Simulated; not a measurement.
# Work function of Pt(110) under Y

PBE in the unnamed code; the work function is that of the covered face.

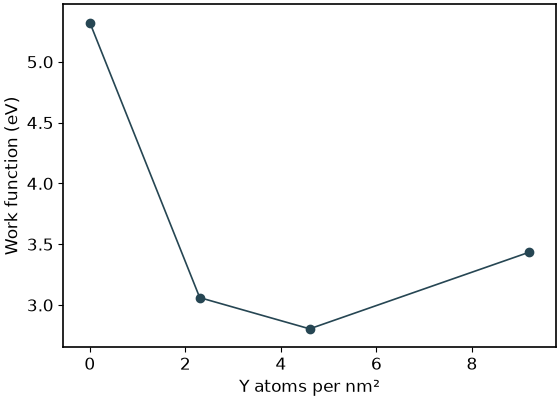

The clean face has 5.32 eV. With Y the work function falls to 2.80 eV at 4.6 per nm², and then rises again to 3.43 eV. Whether layers this dense form on the real surface isn't tested.

| Y per nm² | work function (eV) |
| --- | --- |
| 0.00 | 5.32 |
| 2.30 | 3.06 |
| 4.60 | 2.80 |
| 9.20 | 3.43 |

Values given without a source come from calculations.

Measured cost of this study's runs, whether or not they are used above (unnamed code, PBE, cutoff 420 eV), all on 8 threads of Arm Neoverse V1, shared host:

| run | formula | atoms | k-mesh | wall time |
| --- | --- | --- | --- | --- |
| relaxation of atoms | Pt | 5 | 8×11×1 | 22 s |
| relaxation of atoms and DOS | YPt20 | 21 | 4×6×1 | 14 min |
| relaxation of atoms and DOS | YPt10 | 22 | 4×6×1 | 13 min |
| relaxation of atoms | YPt5 | 6 | 8×11×1 | 64 s |
